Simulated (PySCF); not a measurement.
**HfH4O4 (charge +1): single-point calculation**

The run: single-point calculation of HfH4O4 (Hf(OH)4), charge +1. Method and program: RKS BP86, Hf def2-SVP with ECP60, O def2-SVP, H def2-SVP; non-relativistic Hamiltonian with a scalar-relativistic core potential; density fitting (PySCF 2.14.0).

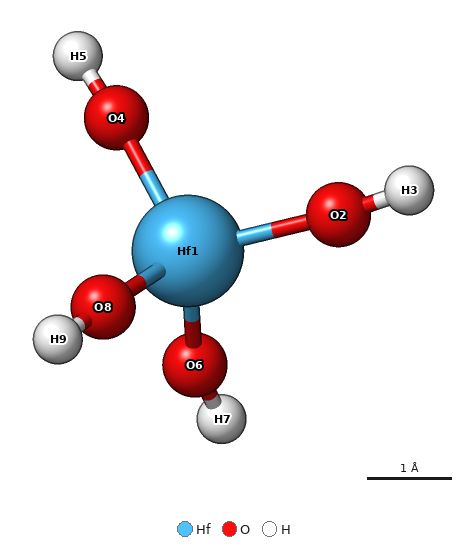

Fig. 1: The structure (ball-and-stick view, seen at a tilt; atoms are numbered from 1 in the order of the input). Sticks mark near contacts. Bond lengths as drawn: Hf–O 1.94 to 1.95 Å and H–O 0.96 Å.

## Input
```python
mol = gto.M(atom='''
Hf    -0.06676     0.00000     0.23866
O      1.67765    -0.00001    -0.61603
H      2.58754    -0.00001    -0.93440
O     -0.24506     1.58965     1.34322
H     -0.41848     2.37966     1.86769
O     -1.44928    -0.00001    -1.13381
H     -1.90749    -0.00002    -1.98296
O     -0.24506    -1.58962     1.34325
H     -0.41848    -2.37962     1.86775''',
    basis={'Hf': 'def2-SVP', 'O': 'def2-SVP', 'H': 'def2-SVP'},
    ecp={'Hf': 'def2-SVP'},
    charge=1, spin=0)
mf = dft.RKS(mol, xc='B88,P86')
mf.grids.atom_grid = (50, 194)  # f atoms: at least (60, 302), unpruned
mf = mf.density_fit()  # Hf def2-universal-JKFIT, O def2-universal-JKFIT, H def2-universal-JKFIT
mf.conv_tol = 1e-08; mf.max_cycle = 75
mf.kernel(dm0)
```

The script is an equivalent of the set-up of the self-consistent field. The run itself was carried out by a driver, which started from the orbitals of the step before it where there was one and computed the further properties.

Launch command:
```bash
OMP_NUM_THREADS=2 python <driver script>
```

## What the program printed
```
RuntimeError: Electron number 47 and spin 0 are not consistent
Note mol.spin = 2S = Nalpha - Nbeta, not 2S+1
```

## What the run reported

| quantity | value |
| --- | --- |
| outcome | refused by the program |
| hardware | 2 threads of Arm Neoverse V1, 24 GiB of memory available, shared host |

## What went wrong

Some settings of this run were drawn to be unusual or wrong. The program refused the input: “Electron number 47 and spin 0 are not consistent Note mol.spin = 2S = Nalpha - Nbeta, not 2S+1”
